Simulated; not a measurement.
**CH6BNSi: single point in a Gaussian basis**

Aim: a single point in a Gaussian basis, for CH6BNSi, run from a script. SMILES: NC1B[SiH2]1.

Program: an electronic-structure code, driven from Python. Level of theory: CCSD/6-31G. These are calculated values, not measurements.

**1. The system**

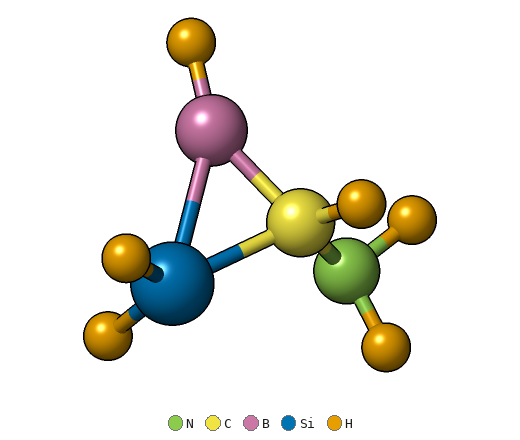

The structure that the script starts from, seen from a chosen angle (nitrogen green, carbon yellow, boron pink, silicon blue, hydrogen amber).

No structure file is read: the coordinates are typed or built in the script.

**2. The code**

File ch6bnsi_energy.py:

```python
"""Single point of CH6BNSi in a Gaussian basis."""

import dft as az
from ase import Atoms
import numpy as np

atoms = Atoms(["N", "C", "B", "Si", "H", "H", "H", "H", "H", "H"], positions=[
    (-0.4462, 1.3792, 0.0274),
    (0.3116, 0.2567, 0.3406),
    (-0.5982, -0.9788, 0.7454),
    (0.5245, -0.8754, -1.0184),
    (0.1199, 2.0898, -0.5172),
    (-0.7522, 1.9061, 0.9143),
    (1.2466, 0.4533, 0.9614),
    (-1.2416, -1.5169, 1.5122),
    (-0.5657, -0.8347, -2.0312),
    (1.4844, -1.9305, -0.9316),
])
molecule = az.Crystal.molecule_from_ase(atoms)

base = (
    molecule.calculation()
    .basis(gaussian="6-31G")
    .correlation("ccsd", electrons="valence")
    .forces()
)
done = base.run()
rep = done.report

print(f"E = {rep['free_energy_ev']:.6f} eV = {rep['free_energy_ev'] / 27.211386246:.7f} Ha")
print("converged:", rep["converged"], " doubts:", rep["published_state_doubts"] or "none")

print("correlation energy", round(rep["free_energy_ev"] - rep["reference_energy_ev"], 5), "eV")
cluster = rep["correlation"].get("coupled_cluster")
if cluster:
    print("cycles", cluster["cycles"], " T1 diagnostic", round(cluster["t1_diagnostic"], 4), " largest double", round(cluster["largest_double"], 4))

field = rep["mean_field"]
print("<S^2> =", round(abs(field["state"]["spin_squared"]), 4), " relativity:", field["relativity"])
print("passes:", field["passes"])
if "symmetry" in field:
    print("occupied orbitals by irrep:", field["symmetry"]["occupied"])

symbols = [site.symbol for site in molecule.cartesian_sites]
forces = np.array(rep["forces_ev_ang"])
print("largest force", round(float(np.linalg.norm(forces, axis=1).max()), 4), "eV/A, rms", round(float(np.sqrt((forces ** 2).mean())), 4))

charges = rep["charge_distribution"]
print("dipole moment", round(4.803205 * float(np.linalg.norm(charges["dipole_moment_e_ang"])), 3), "D")
print("Mulliken:", [(s, round(q, 3)) for s, q in zip(symbols, charges["mulliken_charges_e"])])
```

**3. Launch**

The run is started by

```
> python ch6bnsi_energy.py
```

Standard output:

```text
E = -11143.424562 eV = -409.5132994 Ha
converged: True  doubts: none
correlation energy -9.56983 eV
cycles 14  T1 diagnostic 0.0111  largest double 0.1022
<S^2> = 0.0  relativity: none
passes: {'evaluations': 20, 'products': 42}
occupied orbitals by irrep: [{'A': 19}, {'A': 19}]
largest force 5.5247 eV/A, rms 1.6649
dipole moment 2.267 D
Mulliken: [('N', -0.672), ('C', -0.498), ('B', 0.267), ('Si', 0.39), ('H', 0.281), ('H', 0.281), ('H', 0.154), ('H', -0.013), ('H', -0.085), ('H', -0.105)]
```

It took 4 s on 1 thread of Arm Neoverse V1, shared host; peak memory 0.21 GiB.

Lines on the test bed's own set-up are left out of the output.

**4. The run's own record**

The report of the run holds:

```csv
item,value
SCF cycles in all,21
orbitals (without the frozen core),44
total energy (eV),-11143.42456
```

**5. The command-line twin**

The engine's input of that run, saved to a file, gives the whole log.

File input.yaml:

```yaml
crystal:
  periodic: [false, false, false]
  atoms:
    - { symbol: "N", position_ang: [-0.4462, 1.3792, 0.0274] }
    - { symbol: C, position_ang: [0.3116, 0.2567, 0.3406] }
    - { symbol: B, position_ang: [-0.5982, -0.9788, 0.7454] }
    - { symbol: Si, position_ang: [0.5245, -0.8754, -1.0184] }
    - { symbol: H, position_ang: [0.1199, 2.0898, -0.5172] }
    - { symbol: H, position_ang: [-0.7522, 1.9061, 0.9143] }
    - { symbol: H, position_ang: [1.2466, 0.4533, 0.9614] }
    - { symbol: H, position_ang: [-1.2416, -1.5169, 1.5122] }
    - { symbol: H, position_ang: [-0.5657, -0.8347, -2.0312] }
    - { symbol: H, position_ang: [1.4844, -1.9305, -0.9316] }
basis:
  gaussian: { orbitals: "6-31G" }
correlation:
  method: ccsd
  electrons: valence
output:
  forces: true
```

The run is started by

```
> dft run input.yaml --threads 1 --pin off --max-ram 4096MiB --backend cpu --events-out ev --progress --plain --runs-dir out
```

Standard output, shortened:

```text
Warning: RAYON_NUM_THREADS=1 ignored (pool sized by the plan → 1); use --threads N
[...]
Functional definition: HF
[...]
717 factors; integrals over basis functions are off by at most 1.9e-4 eV
[...]
mean field -11133.85472796 eV, -409.1616144547 hartree, gradient 1.3e-6 eV, S^2 0.000000; 0 other end points of the search recorded, 0 dependent functions left out
8 core orbitals not correlated: weight in the atoms' cores, before any rotation towards them, 1.000 or more for the frozen orbitals, at most 0.000 for the correlated occupied ones
reference -11133.85472796 eV, -409.1616144547 hartree; 11, 11 occupied and 33, 33 virtual orbitals, 717 factors
second order -8.34557839 eV of doubles, -0.00000000 eV of singles
cycle   1  -9.08579877 eV  change   -7.4e-1 eV  update   8.5e-2
[...]
cycle  14  -9.56983393 eV  change    4.2e-6 eV  update   2.1e-6
[...]
Total energy: -11143.42456189 eV, -409.5132993651 hartree
Atom 0 at    -0.446200     1.379200     0.027400 Å, force    -1.329633     5.339948     0.489739 eV/Å
Atom 1 at     0.311600     0.256700     0.340600 Å, force     1.889743    -0.025108     4.463808 eV/Å
Atom 2 at    -0.598200    -0.978800     0.745400 Å, force     1.803304     0.464112    -1.675701 eV/Å
Atom 3 at     0.524500    -0.875400    -1.018400 Å, force    -1.258927    -2.265096    -2.300043 eV/Å
Atom 4 at     0.119900     2.089800    -0.517200 Å, force    -0.881592    -0.837988     0.236321 eV/Å
Atom 5 at    -0.752200     1.906100     0.914300 Å, force     0.098583    -0.947495    -1.447753 eV/Å
Atom 6 at     1.246600     0.453300     0.961400 Å, force    -0.644696    -0.511405    -0.291235 eV/Å
Atom 7 at    -1.241600    -1.516900     1.512200 Å, force    -1.043880    -0.363213     1.240492 eV/Å
Atom 8 at    -0.565700    -0.834700    -2.031200 Å, force     0.114444     0.093128    -0.517800 eV/Å
Atom 9 at     1.484400    -1.930500    -0.931600 Å, force     1.252654    -0.946883    -0.197827 eV/Å
Dipole moment:     0.261675     0.304453     0.248331 e Å
```

Run time: 3.4 s. Hardware: 1 thread of Arm Neoverse V1, shared host; peak memory 0.13 GiB.

Script and command line differ by 0.000 meV in the energy.

**6. Outcome**

| quantity | value |
| --- | --- |
| total energy | -11143.4246 eV |
| largest force | 5.525 eV/Å |
| dipole moment | 2.27 D |
| T1 diagnostic | 0.0111 |

In words: A T1 diagnostic under about 0.02 supports a single-reference treatment, as here. Forces reach 5.52 eV/Å, so the atoms aren't at rest. The geometry is a force-field or estimated start, not a minimum of this method, and the basis set is short of its limit. Inner cores stay frozen, so this is valence correlation.
